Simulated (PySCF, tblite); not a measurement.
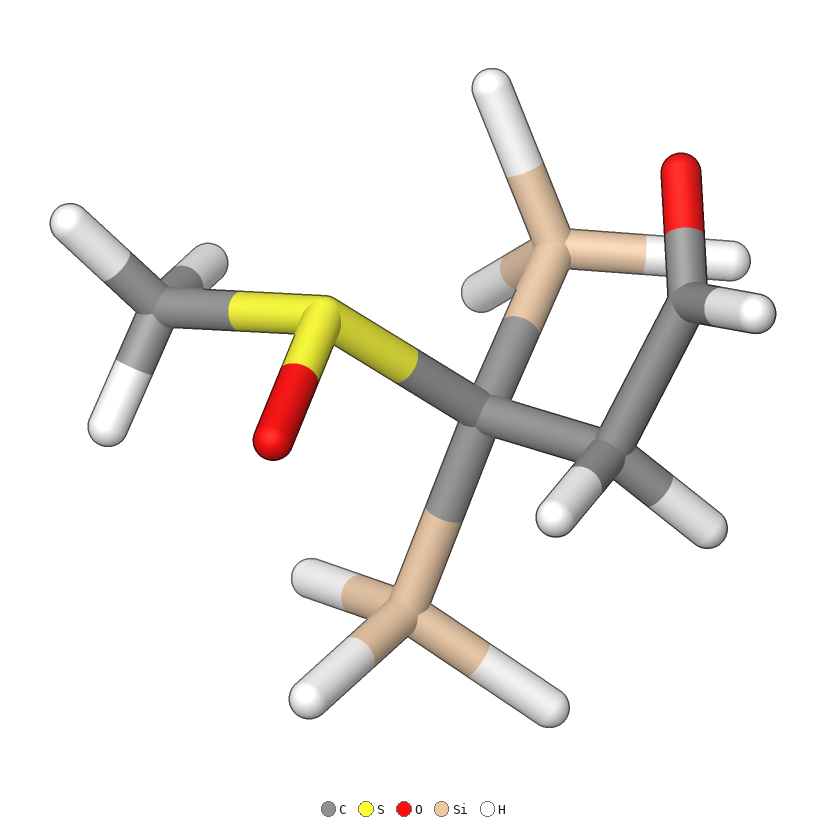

A stick model of a molecule. Every bond is drawn as one stick, whatever its order.

The geometry was computed by an optimisation with GFN2-xTB. A GFN2-xTB frequency run at this geometry shows a minimum.

What is the molecular formula?

Answer. C₄H₁₂O₂SSi₂, 21 atoms: 4 carbon, 12 hydrogen, 2 oxygen, 1 sulfur and 2 silicon.

Name functional groups in it.

Answer. Among them: aldehyde, sulfoxide, Si–H bond.

Describe its rings.

Answer. It has no ring.

Give the symmetry (Schoenflies symbol).

Answer. C1.

The parts below concern this one geometry. Atoms keep their numbers from picture to picture.

Electronic properties

A GFN2-xTB frequency run at this geometry shows a minimum. Method: PBE0/pcSseg-1, gas phase (PySCF 2.14.0).

Estimate the HOMO–LUMO gap.

Answer. 5.26 eV.

Give the dipole moment at this level.

Answer. 1.44 D.

Estimate the HOMO energy (Kohn–Sham orbital).

Answer. −6.70 eV.

Charges

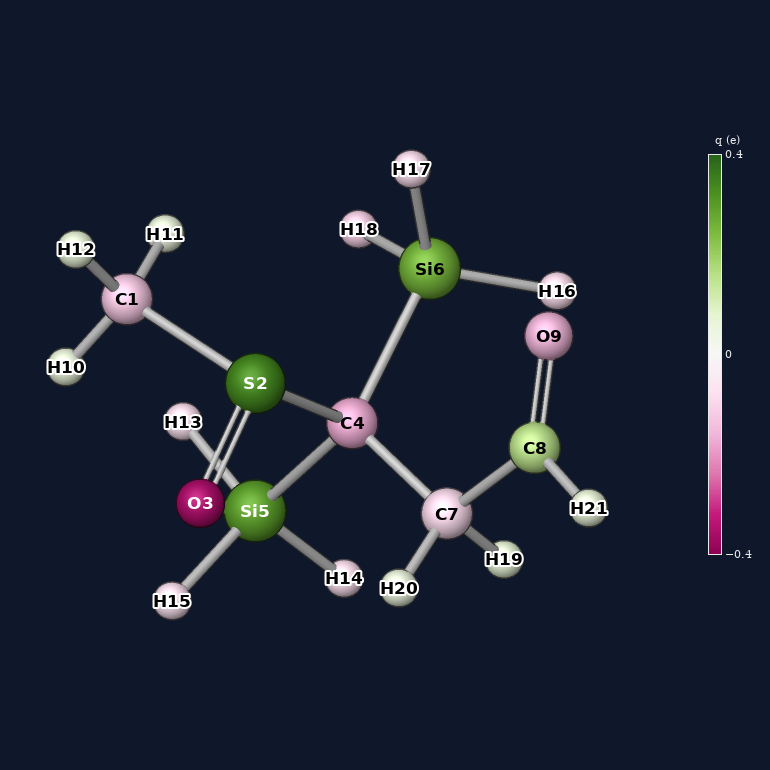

Atoms are coloured by their Hirshfeld charges. A GFN2-xTB frequency run at this geometry shows a minimum. Method: PBE0/pcSseg-1, gas phase (PySCF 2.14.0).

List the Hirshfeld charges.

| atom | value (e) |
| --- | --- |
| C1 | −0.12 |
| S2 | 0.34 |
| O3 | −0.35 |
| C4 | −0.17 |
| Si5 | 0.29 |
| Si6 | 0.26 |
| C7 | −0.09 |
| C8 | 0.15 |
| O9 | −0.16 |
| H10 | 0.05 |
| H11 | 0.05 |
| H12 | 0.06 |
| H13 | −0.07 |
| H14 | −0.08 |
| H15 | −0.07 |
| H16 | −0.08 |
| H17 | −0.08 |
| H18 | −0.10 |
| H19 | 0.06 |
| H20 | 0.05 |
| H21 | 0.06 |

NMR shielding

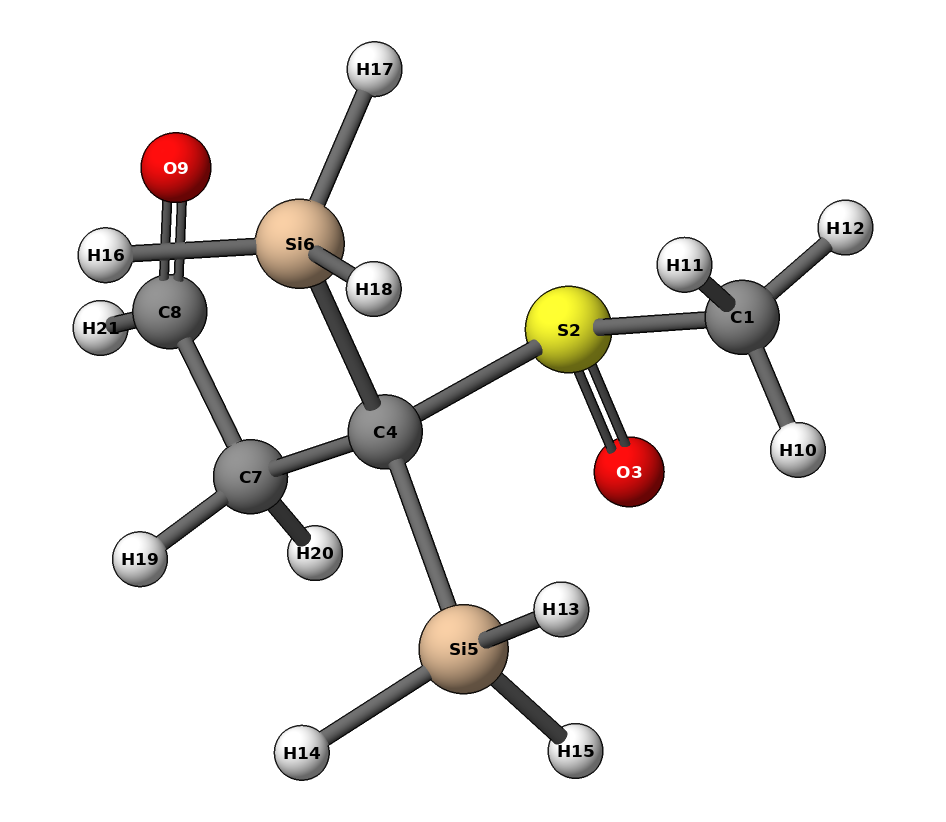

The questions are on isotropic NMR shieldings of the O atoms. A GFN2-xTB frequency run at this geometry shows a minimum. Method: GIAO PBE0/pcSseg-1 NMR shielding, non-relativistic, gas phase (PySCF 2.14.0).

List the isotropic NMR shieldings of the O atoms.

```json
{"atom": "O3", "σ (ppm)": "264.6"}
{"atom": "O9", "σ (ppm)": "−335.9"}
```

The geometry is semi-empirical. Around Si such bond lengths and angles can be off by a tenth of an ångström or more and by several degrees, and values that hang on the shape move with them.

Wall-clock with 21 atoms in the input: PBE0/pcSseg-1 NMR shielding in PySCF, 1.8 min, on one thread of Arm Neoverse N1. The hosts were shared with other jobs, which can slow a run.
